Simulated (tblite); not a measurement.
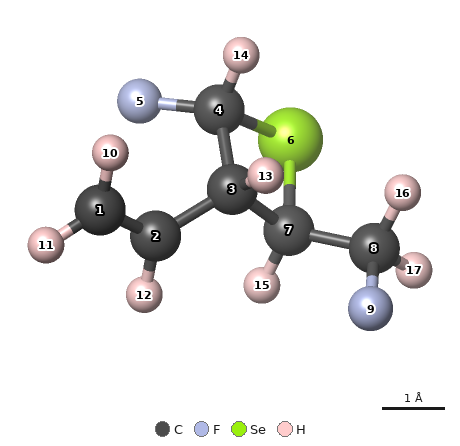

Starting structure of C6H8F2Se. The picture is a ball-and-stick view, seen at a tilt.

The calculation used GFN2-xTB geometry optimisation, gas phase (tblite 0.8.0).

```xyz
17

C     2.3302   -0.4421   -1.1767
C     1.4426   -0.5073   -0.1781
C     0.0839    0.1072   -0.2793
C     0.0768    1.6492   -0.2229
F     1.3197    2.1805    0.0790
Se   -1.0911    1.7819    1.3354
C    -0.7958   -0.1040    0.9602
C    -2.1096   -0.8146    0.6731
F    -1.8639   -2.1322    0.3007
H     2.0670    0.0812   -2.0904
H     3.2950   -0.9054   -1.0848
H     1.7280   -1.0582    0.7299
H    -0.4361   -0.2360   -1.2016
H    -0.3709    2.1080   -1.1173
H    -0.2645   -0.5774    1.8149
H    -2.6698   -0.3049   -0.1358
H    -2.7484   -0.8139    1.5837
```

What does the optimiser find from here?

Answer. H10 moves most after the best rigid fit: 1.35 Å. Largest moves by element: H 1.35 Å, F 0.79 Å, C 0.67 Å, Se 0.48 Å. Among the contacts that change: C4–Se6 1.952 → 1.995 Å, C4–F5 1.385 → 1.356 Å, C3–H13 1.113 → 1.094 Å, C2–H12 1.100 → 1.081 Å. Bond angles that change, for instance: F5–C4–H14 112.5° → 107.4°, C3–C2–H12 119.9° → 115.2°, C3–C4–H14 112.9° → 117.1°. Among other motions, torsion angles change about C2–C3 by about 55°, C3–C7 by about 20°. Over 116 geometry steps the energy falls by 0.256 eV.

History of the run:

```json
{"step": "0", "E − E(0), eV": "0.0000"}
{"step": "1", "E − E(0), eV": "-0.0799"}
{"step": "2", "E − E(0), eV": "-0.1183"}
{"step": "3", "E − E(0), eV": "-0.1365"}
{"step": "4", "E − E(0), eV": "-0.1527"}
{"step": "5", "E − E(0), eV": "-0.1596"}
{"step": "6", "E − E(0), eV": "-0.1654"}
{"step": "7", "E − E(0), eV": "-0.1680"}
{"step": "8", "E − E(0), eV": "-0.1700"}
{"step": "9", "E − E(0), eV": "-0.1712"}
{"step": "10", "E − E(0), eV": "-0.1721"}
{"step": "16", "E − E(0), eV": "-0.1749"}
{"step": "21", "E − E(0), eV": "-0.1762"}
{"step": "27", "E − E(0), eV": "-0.1772"}
{"step": "32", "E − E(0), eV": "-0.1786"}
{"step": "38", "E − E(0), eV": "-0.1835"}
{"step": "43", "E − E(0), eV": "-0.1906"}
{"step": "49", "E − E(0), eV": "-0.2055"}
{"step": "55", "E − E(0), eV": "-0.2315"}
{"step": "60", "E − E(0), eV": "-0.2428"}
{"step": "66", "E − E(0), eV": "-0.2461"}
{"step": "71", "E − E(0), eV": "-0.2486"}
{"step": "77", "E − E(0), eV": "-0.2508"}
{"step": "83", "E − E(0), eV": "-0.2519"}
{"step": "88", "E − E(0), eV": "-0.2525"}
{"step": "94", "E − E(0), eV": "-0.2528"}
{"step": "99", "E − E(0), eV": "-0.2534"}
{"step": "105", "E − E(0), eV": "-0.2548"}
{"step": "110", "E − E(0), eV": "-0.2555"}
{"step": "116", "E − E(0), eV": "-0.2557"}
```

The structure at the end:

```xyz
17

C     1.9169   -0.9547   -1.2712
C     1.4470   -0.2620   -0.2508
C     0.1219    0.4252   -0.2525
C     0.1616    1.9295    0.0631
F     1.2072    2.2886    0.8489
Se   -1.5213    1.8540    1.1327
C    -0.8342   -0.0050    0.8757
C    -1.8929   -1.0270    0.5293
F    -1.3256   -2.2721    0.4152
H     1.3609   -1.0699   -2.1877
H     2.8752   -1.4421   -1.2304
H     2.0194   -0.1571    0.6607
H    -0.3693    0.2920   -1.2210
H     0.1404    2.6173   -0.7863
H    -0.2923   -0.3104    1.7748
H    -2.3719   -0.8040   -0.4299
H    -2.6500   -1.0904    1.3194
```

The end point in the same view:

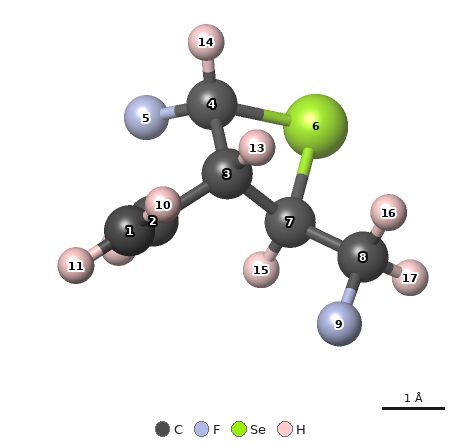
